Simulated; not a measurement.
# The atomisation energy (no zero-point term) down a group: Si to Sn

One atom is swapped for its congeners: C3H7FSi `C=CC[SiH2]F`; C3H7FGe `C=C[CH2][GeH2][F]`; C3H7FSn `C=C[CH2][SnH2][F]`. All are singlets with charge 0.

Shapes, held fixed at every level: PBE0-D4/def2-TZVP. Flexible molecules stand in one conformer, not always the lowest. Programs: an electronic-structure code. Values in eV.

```csv
level,C3H7FSi,C3H7FGe,C3H7FSn
SPW92/def2-TZVPP,55.24,53.36,51.68
r2SCAN-D4/def2-TZVPP,49.01,47.00,45.36
BHLYP-D4/def2-TZVPP,47.80,45.61,44.01
B2PLYP/def2-TZVPP,48.49,46.43,44.78
MP2/def2-SVP,46.97,45.19,43.41
CCSD(T)/def2-SVP,46.50,44.75,43.01
CCSD(T)/def2-TZVPP,47.83,45.98,44.34
```

At CCSD(T)/def2-TZVPP the atomisation energy falls at every step, from 47.83 to 44.34 eV. Every level shows the same order. For atoms past krypton def2 sets carry core potentials with scalar relativity. Relativity is left out for Ge unless named. Correlated rows may include outer-core shells of Ge, Sn, which these sets cover unevenly. Spin-orbit coupling, which grows down the group, is left out (summed over each molecule's free atoms 0.05, 0.15, 0.33 eV).

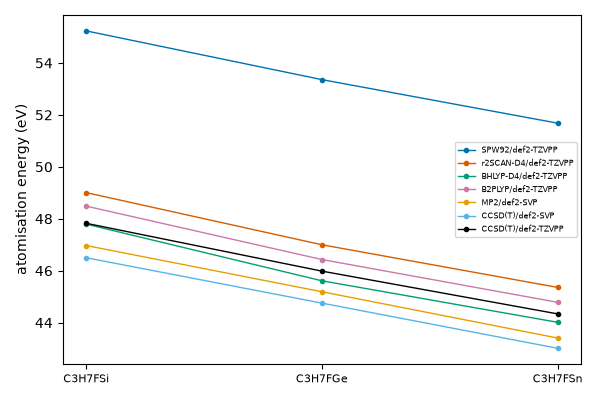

The trend along the series, level by level.

Run times: 18 timed runs behind this (inputs of 12 atoms) needed 1.6 s to 7 min of wall time each (median 6.8 s), on 2 to 4 threads of various AMD EPYC and Arm Neoverse processors (where recorded), plus one NVIDIA H100 GPU for one of the runs. Some hosts and some GPUs were shared, and the program was a development build.
